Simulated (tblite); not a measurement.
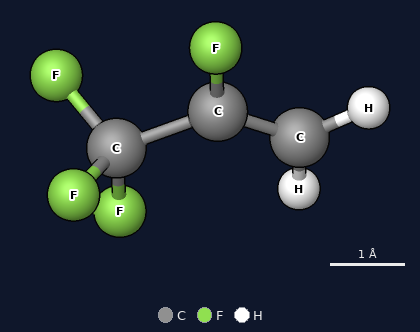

The input geometry (ball-and-stick view, seen at a tilt). Bond lengths as drawn: C–C 1.32 to 1.51 Å, C–F 1.34 Å and C–H 1.07 to 1.08 Å.

Run report: C3H2F4, molecular dynamics (part 1 of 2)

C3H2F4 (2,3,3,3-tetrafluoropropene), computed with GFN2-xTB Langevin dynamics, gas phase (tblite 0.8.0).

Input:
```
{"job": {"kind": "md", "xc": "GFN2-xTB", "basis": "xTB", "temperature": 300, "steps": 2000, "every": 50}, "charge": 0, "multiplicity": 1}
C      1.193545    -0.412335    -0.686075
C      0.428152     0.356543     0.061612
F      0.866567     1.500165     0.606231
C     -1.018874     0.078564     0.412809
F     -1.838404     1.047079    -0.012503
F     -1.205565    -0.039910     1.732737
F     -1.439953    -1.063291    -0.145404
H      2.213905    -0.137710    -0.884814
H      0.814189    -1.323112    -1.109773
```

The first line tells a small driver script what to run in tblite; the rest is the geometry in Å.

Command:
```bash
OMP_NUM_THREADS=1 python <driver script> task.json out
```

Log:
```
t/fs     T/K      E/eV
    0.0   279.1   -716.71716
   25.0   134.9   -716.46973
   50.0   285.5   -716.53754
   75.0   165.9   -716.42207
  100.0   291.9   -716.45978
  125.0   185.4   -716.40193
  150.0   264.2   -716.39122
  175.0   407.0   -716.52818
  200.0   138.6   -716.37348
  225.0   356.7   -716.45078
  250.0   404.9   -716.44055
  275.0   262.4   -716.25104
  300.0   322.8   -716.41991
  325.0   186.1   -716.47034
  350.0   305.0   -716.57007
  375.0   170.6   -716.43785
  400.0   246.1   -716.48645
  425.0   297.1   -716.52235
  450.0   237.2   -716.52729
  475.0   317.4   -716.58205
  500.0   352.9   -716.35171
  525.0   381.4   -716.35591
  550.0   266.7   -716.36575
  575.0   329.0   -716.51165
  600.0   309.4   -716.51913
  625.0   271.7   -716.53932
  650.0   224.5   -716.57191
  675.0   291.6   -716.56209
  700.0   399.1   -716.48261
  725.0   380.2   -716.56843
  750.0   199.5   -716.53979
  775.0   231.3   -716.50531
  800.0   300.8   -716.51967
  825.0   291.9   -716.46881
  850.0   282.9   -716.31554
  875.0   330.0   -716.32676
  900.0   380.9   -716.40425
  925.0   286.2   -716.37003
  950.0   392.8   -716.48128
  975.0   268.8   -716.38093
 1000.0   294.1   -716.35283
```

Trajectory as extended XYZ (Å, eV, eV/Å), 41 frames, from step=0 to step=40:
```
9
Properties=species:S:1:pos:R:3:forces:R:3 step=0 time_fs=0.0 energy=-716.71716 temperature=279.1
C     1.1935   -0.4123   -0.6861    0.0008  -0.0009  -0.0036
C     0.4282    0.3565    0.0616    0.0000   0.0030   0.0020
F     0.8666    1.5002    0.6062   -0.0023   0.0012   0.0026
C    -1.0189    0.0786    0.4128   -0.0082  -0.0016   0.0035
F    -1.8384    1.0471   -0.0125    0.0016   0.0014  -0.0028
F    -1.2056   -0.0399    1.7327    0.0029  -0.0004   0.0005
F    -1.4400   -1.0633   -0.1454    0.0033   0.0017  -0.0005
H     2.2139   -0.1377   -0.8848    0.0021  -0.0009  -0.0013
H     0.8142   -1.3231   -1.1098   -0.0001  -0.0036  -0.0003
9
Properties=species:S:1:pos:R:3:forces:R:3 step=1 time_fs=25.0 energy=-716.46973 temperature=134.9
C     1.1648   -0.4284   -0.6251   -0.2643  -2.0249  -0.9442
C     0.4341    0.3588    0.1040   -1.5463  -0.5241  -0.5283
F     0.8362    1.5200    0.5594    0.0709   0.7251   0.5195
C    -1.0316    0.0247    0.3751   -0.2338   1.8021   1.8690
F    -1.8613    1.0362   -0.0236    0.5658  -0.4425   0.4908
F    -1.1358   -0.0843    1.7680   -0.3521   0.1206  -1.2342
F    -1.5538   -1.0537   -0.1282    0.3279  -0.7644  -0.3447
H     2.1689   -0.2048   -0.8340    0.9227   0.1288  -0.2356
H     0.7393   -1.3810   -1.0164    0.5091   0.9793   0.4077
9
Properties=species:S:1:pos:R:3:forces:R:3 step=2 time_fs=50.0 energy=-716.53754 temperature=285.5
C     1.2026   -0.5332   -0.5267    0.0651   2.3349   0.0545
C     0.3613    0.3610   -0.0050    0.0605  -1.1681   0.3328
F     0.7240    1.5319    0.5187    0.4113   0.2738  -0.2319
C    -1.0605    0.0633    0.4415    0.3585  -0.1909  -0.0767
F    -1.9174    1.0134    0.0692   -0.0141   0.2641   0.5911
F    -1.0528   -0.1361    1.7821   -0.4317   0.4654  -0.3824
F    -1.5416   -1.0503   -0.0866   -0.0455  -0.7016  -0.2609
H     2.1960   -0.1607   -0.7473   -0.0068  -0.3286   0.1615
H     0.8939   -1.4313   -0.9603   -0.3974  -0.9490  -0.1879
9
Properties=species:S:1:pos:R:3:forces:R:3 step=3 time_fs=75.0 energy=-716.42207 temperature=165.9
C     1.1836   -0.5646   -0.4668    0.4672   0.9130   0.8814
C     0.3261    0.3123    0.0506   -0.2059  -0.2233  -0.3827
F     0.7098    1.5634    0.4027   -0.2152  -0.4640  -0.3675
C    -1.1416    0.0342    0.4719    1.0277  -0.8351  -1.6447
F    -2.0260    1.0040    0.2730    0.1031  -0.3233  -0.6095
F    -1.1151   -0.1738    1.7448   -0.3050  -0.5742   2.0624
F    -1.5568   -1.1684   -0.1179    0.1269   1.5751   0.4563
H     2.2229   -0.2380   -0.5705   -0.4825  -0.0644  -0.1039
H     1.0331   -1.6153   -0.5833   -0.5163  -0.0039  -0.2919
9
Properties=species:S:1:pos:R:3:forces:R:3 step=4 time_fs=100.0 energy=-716.45978 temperature=291.9
C     1.1229   -0.5783   -0.4251    0.6369  -1.6727  -0.8847
C     0.2927    0.3123    0.0433   -0.3228  -0.1893   0.4043
F     0.7517    1.5199    0.2911   -0.0363   1.2411   0.6366
C    -1.1234    0.0106    0.5132   -0.2070  -0.6886  -1.1379
F    -2.0549    0.9069    0.2800   -0.1819   1.1633  -0.1515
F    -1.2112   -0.2889    1.7947    0.3594  -0.1251   0.6990
F    -1.5743   -1.0743   -0.1619    0.2701  -0.3563   0.0383
H     2.1858   -0.4641   -0.5544   -0.0791   0.7462  -0.0476
H     0.8289   -1.5392   -0.8129   -0.4394  -0.1185   0.4436
9
Properties=species:S:1:pos:R:3:forces:R:3 step=5 time_fs=125.0 energy=-716.40193 temperature=185.4
C     1.0078   -0.6762   -0.4740   -0.9596  -1.9138  -0.5862
C     0.2902    0.2718    0.0472   -0.9962   0.4121   0.3985
F     0.7533    1.5016    0.2110   -0.3730   0.5378   0.0814
C    -1.1478   -0.0629    0.4936   -0.2411   1.0332   0.3481
F    -2.0544    0.9568    0.3281    0.9920  -0.7900   0.1176
F    -1.2134   -0.4261    1.7855   -0.0327   0.0953  -0.2039
F    -1.6062   -1.0898   -0.2228   -0.0920   0.0573   0.0604
H     1.8427   -0.6048   -1.0799    1.6978   0.5598  -0.2442
H     0.5626   -1.6618   -0.5267    0.0049   0.0084   0.0283
9
Properties=species:S:1:pos:R:3:forces:R:3 step=6 time_fs=150.0 energy=-716.39122 temperature=264.2
C     0.9636   -0.7380   -0.6140    2.3261  -0.5607   0.1799
C     0.2706    0.1930    0.0137    0.2465  -0.0900  -0.4530
F     0.7430    1.4423    0.2249   -0.2027  -0.7138   0.1717
C    -1.1299   -0.0803    0.4211   -0.3557   0.7832   1.9144
F    -1.9222    0.9938    0.3639   -0.1342  -0.2222  -0.1294
F    -1.2108   -0.5071    1.7588    0.1840   0.3461  -1.2135
F    -1.6225   -1.0515   -0.2929   -0.7380  -0.6394  -0.4754
H     2.0590   -0.5074   -0.6804   -1.0952  -0.1989  -0.5103
H     0.7163   -1.7833   -0.8977   -0.2309   1.2956   0.5155
9
Properties=species:S:1:pos:R:3:forces:R:3 step=7 time_fs=175.0 energy=-716.52818 temperature=407.0
C     1.1480   -0.7462   -0.7171   -0.3385   0.9985   0.2516
C     0.3833    0.1033   -0.0431   -0.1043  -0.3016  -0.0515
F     0.7591    1.3261    0.3553    0.3060   0.0308  -0.3730
C    -1.0442   -0.1051    0.4063   -1.2937  -0.6445   1.1125
F    -1.7536    1.0430    0.3671    0.5109  -0.5776  -0.0695
F    -1.1672   -0.5767    1.6979    0.4850   0.5659  -0.6218
F    -1.7566   -1.0255   -0.2777    0.5963   0.4153  -0.3389
H     2.0736   -0.4665   -1.1681    0.4444   0.2772   0.2973
H     0.8559   -1.7368   -0.9080   -0.6062  -0.7639  -0.2067
9
Properties=species:S:1:pos:R:3:forces:R:3 step=8 time_fs=200.0 energy=-716.37348 temperature=138.6
C     1.2158   -0.6626   -0.7232   -1.3950  -1.8281  -1.1927
C     0.3579    0.0197   -0.0065    1.3156   0.5529  -0.2591
F     0.7923    1.1933    0.4730    0.0856   0.6086   0.5887
C    -1.0481   -0.1648    0.4570   -0.4521  -0.0924  -1.7824
F    -1.6009    1.0552    0.3476   -0.6525  -0.4713   0.3375
F    -1.0617   -0.5715    1.7002   -0.6380  -0.3071   0.5548
F    -1.8043   -1.0295   -0.3406    0.9049   0.9189   1.1587
H     2.2023   -0.3766   -0.9845    0.3430   0.3652   0.1583
H     0.8089   -1.5476   -1.2349    0.4886   0.2532   0.4363
9
Properties=species:S:1:pos:R:3:forces:R:3 step=9 time_fs=225.0 energy=-716.45078 temperature=356.7
C     1.1662   -0.7809   -0.8183   -0.1097   0.5755   0.8904
C     0.3715   -0.0182   -0.0467    2.0110   0.4397   0.0774
F     0.8563    1.1114    0.5854    0.3554  -0.6555  -0.6102
C    -1.0231   -0.1183    0.4873   -0.1876  -1.2120  -1.2254
F    -1.6464    1.0466    0.4319   -0.2097  -0.0462   0.2975
F    -1.0330   -0.6028    1.7356   -0.2482   0.2456  -0.2148
F    -1.7130   -0.9915   -0.3007   -0.1949   0.1898   0.5031
H     2.2589   -0.5619   -0.9227   -1.3742   0.0325   0.0519
H     0.8116   -1.6886   -1.2989   -0.0422   0.4305   0.2302
9
Properties=species:S:1:pos:R:3:forces:R:3 step=10 time_fs=250.0 energy=-716.44055 temperature=404.9
C     0.9580   -0.9012   -0.8284    0.0018   0.4634   0.3043
C     0.4322    0.0094   -0.0226    1.5212   0.8016  -0.1104
F     1.1584    1.0500    0.5966   -1.2873  -1.7095  -1.1286
C    -0.9711   -0.1298    0.4007   -1.2414  -0.2578   2.4449
F    -1.7072    0.9738    0.5231    0.2102   0.0995  -0.5090
F    -0.9680   -0.6396    1.6973    0.1362   0.1775  -0.4146
F    -1.6931   -1.0371   -0.2575    0.2845   0.3034  -0.5019
H     1.9817   -0.8921   -1.1130    0.4788   0.0895  -0.0561
H     0.3518   -1.6946   -1.2228   -0.1041   0.0324  -0.0285
9
Properties=species:S:1:pos:R:3:forces:R:3 step=11 time_fs=275.0 energy=-716.25104 temperature=262.4
C     0.9463   -0.8517   -0.8196   -1.3631  -1.4783  -1.0347
C     0.4431    0.0482   -0.0235    0.3556  -0.3194   0.1378
F     1.2996    0.8804    0.5270   -0.1549   1.3295   0.8686
C    -0.9506   -0.1375    0.4447   -0.3359   1.5079   3.1684
F    -1.7373    0.9804    0.5557    0.8220  -0.8785  -0.0330
F    -0.8973   -0.6878    1.7805   -0.2135   0.8068  -1.7134
F    -1.5912   -0.9897   -0.2640   -0.9334  -0.9625  -0.7821
H     1.9474   -0.8594   -1.0867    1.3915  -0.0027  -0.4256
H     0.2688   -1.5916   -1.2270    0.4316  -0.0029  -0.1860
9
Properties=species:S:1:pos:R:3:forces:R:3 step=12 time_fs=300.0 energy=-716.41991 temperature=322.8
C     0.9621   -0.8870   -1.0037    0.4260   1.0446   0.2357
C     0.5502   -0.0819   -0.0362    0.2622   0.8444   0.5384
F     1.3112    0.8659    0.5683   -0.1913  -0.5929  -0.3847
C    -0.8350   -0.1956    0.5704   -1.4179   1.2240  -0.3698
F    -1.6932    0.9234    0.6747    1.6259  -0.7029  -0.4564
F    -0.8645   -0.6640    1.8026    0.2662  -0.5660   0.1356
F    -1.5142   -0.9806   -0.2651   -0.5326  -0.6202   0.2958
H     1.9460   -0.8127   -1.4456   -0.1198   0.0112   0.2762
H     0.2603   -1.5278   -1.4606   -0.3186  -0.6421  -0.2708
9
Properties=species:S:1:pos:R:3:forces:R:3 step=13 time_fs=325.0 energy=-716.47034 temperature=186.1
C     1.0267   -0.8234   -1.0357    0.0404   0.5345   0.8220
C     0.4951   -0.1463   -0.0194    1.6040   0.4931  -0.2794
F     1.2931    0.8352    0.5417   -0.7671  -0.6727  -0.2080
C    -0.8298   -0.2595    0.6485   -1.1922   0.0608  -1.9751
F    -1.5161    0.8941    0.7026    0.2556  -0.0720   0.0646
F    -0.8044   -0.7512    1.8546   -0.1363  -0.5857   0.4441
F    -1.5937   -1.0549   -0.2212    0.4482   0.3009   1.2902
H     2.0398   -0.5091   -1.2388   -0.0167  -0.1990  -0.3509
H     0.6046   -1.6300   -1.6027   -0.2360   0.1401   0.1926
9
Properties=species:S:1:pos:R:3:forces:R:3 step=14 time_fs=350.0 energy=-716.57007 temperature=305.0
C     1.0370   -0.8502   -1.0765   -1.0282  -0.6458   0.3802
C     0.5398   -0.1525   -0.0770    0.1249   0.5865   0.5563
F     1.2233    0.8532    0.5380   -0.2402  -0.4728  -0.4205
C    -0.8376   -0.2674    0.5663   -0.2214  -1.3838   0.4044
F    -1.3852    0.9314    0.7141   -0.2140  -0.3711  -0.0836
F    -0.8153   -0.8837    1.7875    0.4650   0.7786  -0.2284
F    -1.6766   -1.1194   -0.0934    0.3986   1.0076  -0.3768
H     2.0036   -0.7173   -1.4762    0.6383   0.2730  -0.1559
H     0.4461   -1.6735   -1.4594    0.0771   0.2277  -0.0757
9
Properties=species:S:1:pos:R:3:forces:R:3 step=15 time_fs=375.0 energy=-716.43785 temperature=170.6
C     0.9941   -0.9406   -1.0424    0.6519  -1.0745  -2.0891
C     0.5210   -0.1966   -0.0910   -0.3559  -0.7057  -0.3953
F     1.2046    0.7842    0.4392    0.4712   0.9263   0.7859
C    -0.8442   -0.3540    0.4860    0.1260  -0.8573   1.8254
F    -1.3427    0.8330    0.6256   -1.1065   1.3898   0.3314
F    -0.7161   -0.8755    1.7917   -0.3439   0.2607  -1.2418
F    -1.7559   -1.1083   -0.1394    0.7398   0.0520   0.0422
H     1.9926   -0.7727   -1.4864   -0.8350  -0.2183   0.4386
H     0.3213   -1.6690   -1.5118    0.6524   0.2270   0.3028
9
Properties=species:S:1:pos:R:3:forces:R:3 step=16 time_fs=400.0 energy=-716.48645 temperature=246.1
C     0.9239   -1.1207   -1.1916   -0.4797   1.6246   1.6009
C     0.5371   -0.2901   -0.2093   -1.1425  -0.7662  -0.5398
F     1.1874    0.7165    0.3443    1.1994   0.4589  -0.3027
C    -0.8160   -0.3198    0.5005    0.2374   0.2196   0.8797
F    -1.4457    0.9006    0.5995    0.8774  -1.1905  -0.0249
F    -0.6612   -0.8219    1.7698   -0.1799   0.6348  -0.6226
F    -1.6386   -1.1297   -0.1000   -0.9909  -0.6692  -0.5720
H     1.8628   -0.9137   -1.6332    0.6199  -0.2209  -0.3321
H     0.3008   -1.9165   -1.5274   -0.1411  -0.0911  -0.0866
9
Properties=species:S:1:pos:R:3:forces:R:3 step=17 time_fs=425.0 energy=-716.52235 temperature=297.1
C     0.8154   -1.1401   -1.1729    0.7130   0.4484   0.7136
C     0.4612   -0.2514   -0.2469   -0.0857  -1.7850  -0.6170
F     1.2763    0.7199    0.1372   -0.1136   0.2769   0.3862
C    -0.8647   -0.3961    0.5084    0.4522   1.3937  -0.5746
F    -1.3886    0.8470    0.5627   -0.7593  -0.2149  -0.0854
F    -0.7041   -0.7495    1.7743   -0.0049  -0.5458   0.1826
F    -1.7266   -1.2439   -0.0930    0.4923   0.6118   0.4737
H     1.8515   -1.1512   -1.5229   -0.7353   0.0971  -0.2454
H     0.1159   -1.8972   -1.4440    0.0411  -0.2822  -0.2337
9
Properties=species:S:1:pos:R:3:forces:R:3 step=18 time_fs=450.0 energy=-716.52729 temperature=237.2
C     0.7769   -1.2100   -1.2031   -0.9039  -1.1340  -0.2513
C     0.4380   -0.3628   -0.2704    0.5188   1.8638   1.2169
F     1.2577    0.6980    0.0235   -0.4576  -0.4487  -0.1339
C    -0.8326   -0.3143    0.5865   -0.6787  -0.1293  -2.5298
F    -1.4689    0.8727    0.5675    0.5488  -0.1289   0.0720
F    -0.7366   -0.7104    1.8053    0.3219  -0.3828   1.3980
F    -1.7026   -1.1594   -0.0556   -0.0285  -0.0038   0.4169
H     1.6605   -1.0573   -1.7935    0.0060  -0.1977   0.0653
H     0.1005   -2.0677   -1.3496    0.6731   0.5615  -0.2541
9
Properties=species:S:1:pos:R:3:forces:R:3 step=19 time_fs=475.0 energy=-716.58205 temperature=317.4
C     0.7084   -1.2901   -1.1598    0.1273   0.4805   0.3345
C     0.4269   -0.3758   -0.2680    0.5745   1.7795   0.6054
F     1.2397    0.7125   -0.0686   -0.4003  -0.8192   0.0104
C    -0.8275   -0.2876    0.5483   -1.0640  -0.8852   0.5575
F    -1.4064    0.9063    0.6154    0.2062  -0.0241  -0.3359
F    -0.7348   -0.6954    1.8464    0.3596   0.0872  -0.7336
F    -1.7236   -1.1513   -0.0207    0.1302   0.4850   0.3448
H     1.6225   -1.2234   -1.6808    0.5934  -0.0974  -0.5071
H     0.0123   -2.0480   -1.3377   -0.5269  -1.0062  -0.2760
9
Properties=species:S:1:pos:R:3:forces:R:3 step=20 time_fs=500.0 energy=-716.35171 temperature=352.9
C     0.6415   -1.3144   -1.1429    0.2620   1.3238   1.0403
C     0.3777   -0.3232   -0.2709    0.9775  -1.4309  -1.8216
F     1.1509    0.7540   -0.0721   -0.2006  -0.2533  -0.1457
C    -0.8698   -0.3145    0.4777   -0.4971   0.5054   3.2029
F    -1.2908    0.9347    0.6187   -0.6024   0.3990  -0.1666
F    -0.6527   -0.7062    1.8345   -0.1590   0.0192  -1.3054
F    -1.8710   -1.0687    0.0666    0.1959  -0.0556  -0.2982
H     1.5556   -1.1797   -1.7339   -0.6979  -0.7559   0.1888
H    -0.0670   -2.1430   -1.0815    0.7215   0.2485  -0.6945
9
Properties=species:S:1:pos:R:3:forces:R:3 step=21 time_fs=525.0 energy=-716.35591 temperature=381.4
C     0.6299   -1.3738   -1.1851   -2.1084   1.0035   1.1510
C     0.2611   -0.3792   -0.3620    1.1270   0.5297  -0.3063
F     0.9718    0.7521   -0.0990    0.6019  -0.4442  -0.6607
C    -0.9049   -0.2479    0.5758    0.3395  -0.3639   0.8613
F    -1.3385    1.0260    0.7227    0.5343  -1.0040   0.1943
F    -0.5333   -0.7865    1.8063   -0.4827   0.9158  -0.8026
F    -1.9219   -0.9598    0.1804   -1.1749  -0.6499  -0.2553
H     1.4907   -1.3036   -1.8207   -0.0781  -0.2493   0.1293
H    -0.1852   -2.1286   -1.2390    1.2414   0.2625  -0.3110
```

Timing: the tblite run behind this (9 atoms in its input) took 20 s of wall time on one thread of Intel Xeon at 2.5 GHz, with a peak memory of 0.18 GiB. The host was shared with other jobs.
